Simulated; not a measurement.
# Work function of Be(0001) under B

PBEsol in the unnamed code; the work function is that of the covered face.

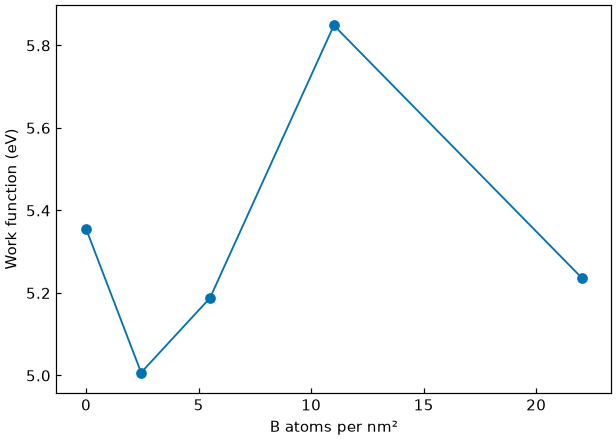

The clean face has 5.36 eV. With B the work function first falls to 5.01 eV at 2.4 per nm² and then rises to 5.85 eV at 11.0 per nm², and then falls again to 5.24 eV. B was placed in fcc hollows in every run. Whether layers this dense form on the real surface, or with other sites, isn't tested.

| B per nm² | work function (eV) |
| --- | --- |
| 0.00 | 5.36 |
| 2.45 | 5.01 |
| 5.50 | 5.19 |
| 11.01 | 5.85 |
| 22.02 | 5.24 |

Unless a measurement is named, the values are calculated.

Wall times in the study that this comes from, which may hold more runs than are used here (unnamed code, PBEsol, cutoff 420 eV), all on 4 threads of Arm Neoverse V1, shared host:

| run | formula | atoms | k-mesh | wall time |
| --- | --- | --- | --- | --- |
| relaxation of atoms | Be | 4 | 15×15×1 | 5.5 s |
| relaxation of atoms | Be36B | 37 | 5×5×1 | 7.3 min |
| relaxation of atoms and DOS | Be16B | 17 | 8×8×1 | 3 min |
| relaxation of atoms and DOS | Be8B | 18 | 8×8×1 | 3.6 min |
| relaxation of atoms | Be4B | 5 | 15×15×1 | 32 s |
